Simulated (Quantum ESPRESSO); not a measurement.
# Gap and tunnelling decay at a withheld lattice constant: SiC, zinc blende or diamond type

How the rows were computed: Quantum ESPRESSO 7.5 (pw.x, pwcond.x with ikind = 0), PBE, GBRV ultrasoft, cubic crystals. κ is the slowest decay along [001] at mid-gap among three points across the current.

```tsv
a (Å)	gap on the mesh (eV)	κ (1/Å)
4.117	1.195	0.174
4.249	1.296	0.183
4.511	1.454	0.199
4.643	1.513	0.205
```

To predict: What are gap and κ at a = 4.380 Å?

**Worked estimate.** A line through the rows at 4.249 and 4.511 Å gives a gap of 1.296 + 0.500 × (1.454 − 1.296) = 1.38 eV and κ = 0.191 1/Å. The two-band model κ = 0.5123 √(m* E_g/4) needs m* = 0.394 at 4.249 Å; with that mass and the new gap, κ = 0.188 1/Å.

**Check.** The gap is 1.382 eV and κ = 0.192 1/Å. The line misses the gap by −0.007 eV and κ by −0.5 %; the two-band estimate misses κ by −1.8 %.

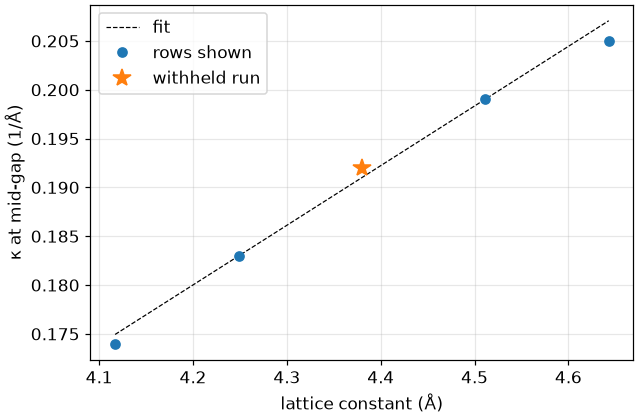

The rows shown, the fit and the withheld run.

Caveats: The structure type is imposed. Local and semilocal gaps and decay constants are too small; no spin-orbit coupling. For an indirect gap m* is a fitting number alone.

Wall times in the study that this comes from, which may hold more runs than are used here (PBE, SiC, 4 atoms), all on 4 MPI ranks of Intel Xeon at 2.70GHz, shared host:

| program | run | k-mesh | cutoff | runs | wall time |
| --- | --- | --- | --- | --- | --- |
| Quantum ESPRESSO's pw.x | SCF | 8×8×6 | 40 Ry | 5 | 5.4 to 8.6 s each |
| Quantum ESPRESSO's pwcond.x | complex bands | – | – | 5 | 60 to 87 s each |

Each time is that of one step. Some steps read the files of earlier runs, which need not all be listed here.

[Logs are printed without paths, hosts, clocks, repeated set-up lines and the standing remarks that a program may print on its own settings, such as how far it seeks lower states.]
